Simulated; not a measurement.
# The band structure of 1T-HgF₂ monolayer

1T-HgF₂ monolayer, a = 3.666 Å in the plane. The bands below were computed with PBE (a plane-wave cutoff of 420 eV and 18 × 18 × 1 k-points). Zero is the top of the valence band.

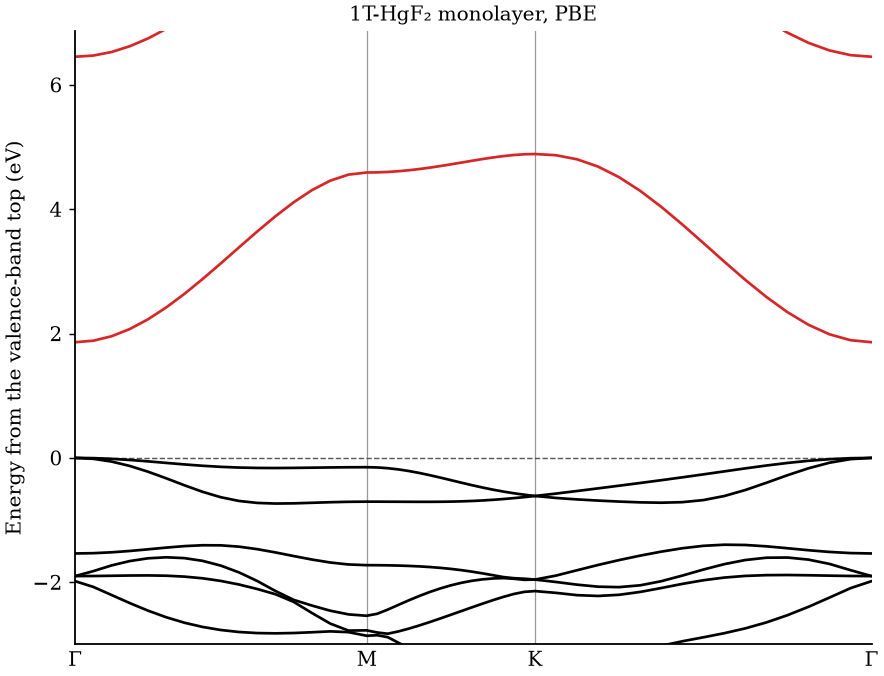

**Where on the path does the valence band peak?** At Γ.

**Where does the lowest empty state lie?** At Γ.

**Is the gap on this path direct, and how large is it?** Direct, 1.86 eV.

Gaps from PBE tend to fall short of measured ones, often by a third or more. Spin–orbit coupling is left out.

Cost of the run (SCF, bands and DOS, PBE-D3(BJ), HgF2, 3 atoms, k-mesh 18×18×1, cutoff 420 eV): 8.6 s of wall time on 2 threads of Intel Xeon Platinum 8488C (Sapphire Rapids), shared host.
